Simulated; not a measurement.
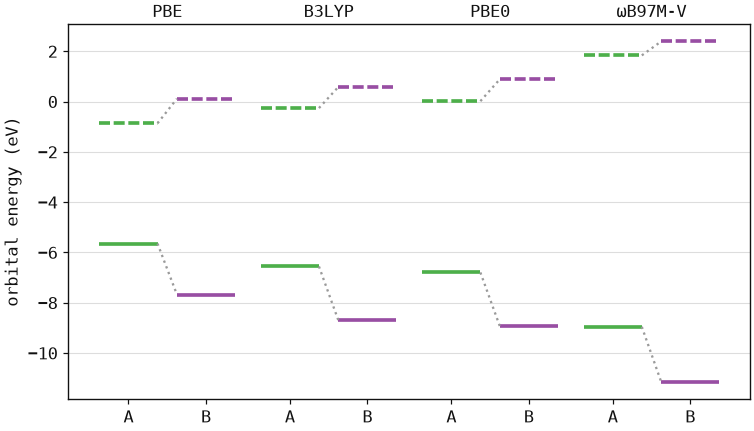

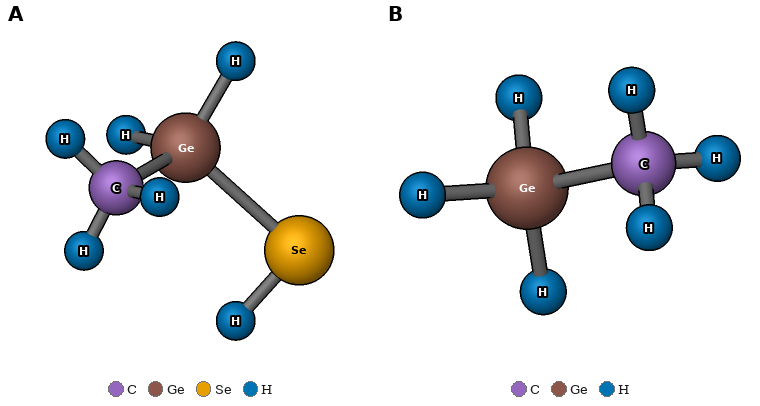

One change: A, CH₆GeSe (SMILES [CH3][GeH2][SeH]), becomes B, CH₆Ge (SMILES [CH3][GeH3]). SeH on Ge is replaced by H. HOMO (solid) and LUMO (dashed) computed in def2-TZVPP at PBE0-D4/def2-TZVP geometries, both minima by their frequencies, gas phase. Empty levels above zero depend strongly on the basis.

Question: What does the change do to HOMO and LUMO?

Answer: PBE: the HOMO falls by 2.03 eV, the LUMO rises by 0.98 eV, and the separation goes from 4.78 to 7.79 eV. B3LYP: the HOMO falls by 2.14 eV, the LUMO rises by 0.84 eV, and the separation goes from 6.30 to 9.28 eV. PBE0: the HOMO falls by 2.13 eV, the LUMO rises by 0.87 eV, and the separation goes from 6.81 to 9.81 eV. ωB97M-V: the HOMO falls by 2.19 eV, the LUMO rises by 0.55 eV, and the separation goes from 10.80 to 13.54 eV.

Question: Do the functionals agree on the effect?

Answer: They agree on the direction for both levels; the HOMO shift lies between −2.19 and −2.03 eV and the LUMO shift between 0.55 and 0.98 eV, while the separations themselves differ by up to 6.0 eV between functionals.
